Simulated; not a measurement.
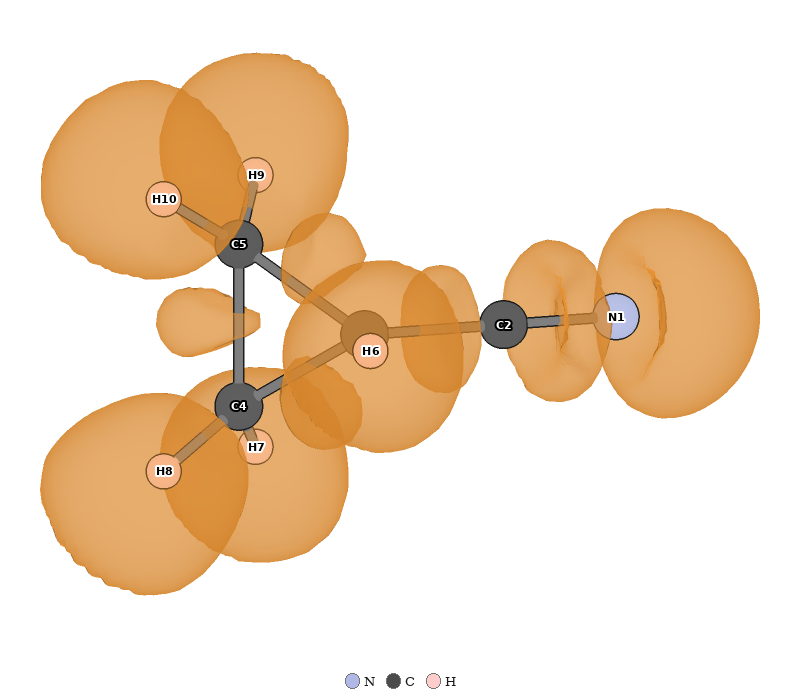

The picture shows: C4H5N (SMILES N#CC1CC1). Isosurface of the electron localisation function at 0.8 (orange), seen across its widest extent. Only the valence region is drawn (cores and ρ < 0.01 e/Å³ removed).

Not at a stationary point (largest force 0.6 eV/Å).

Computed with SCF HSE06, Gaussian basis.

```xyz
10

N     2.7968   -0.3896   -0.1035
C     1.6886   -0.2403    0.2043
C     0.3163   -0.0554    0.5852
C    -0.7747   -0.6444   -0.2753
C    -0.5666    0.8421   -0.2471
H     0.1410   -0.0511    1.6562
H    -0.4990   -1.1778   -1.1790
H    -1.6507   -1.0456    0.2220
H    -0.1504    1.3125   -1.1319
H    -1.3014    1.4496    0.2692
```

Identify the bonds, lone pairs and shells in this picture.

At this value the surface marks out four regions between bonded C–C atoms (shared pairs), one region between bonded C–N atoms (shared pairs), five regions around hydrogen nuclei and one lobe on N, pointing away from the bonds (lone pairs). Profiles from the grid: C–N (1.16 Å): the ELF peaks at about 0.85 between the atoms: a multiple bond. C–C (1.44 Å): the ELF peaks at about 0.95 between the atoms; a covalent bond.

Time and hardware: the run behind this (10 atoms in its input) took 3.2 s of wall time on one thread of Arm Neoverse V2. The host was shared, so the time is rough. The program was a development build.
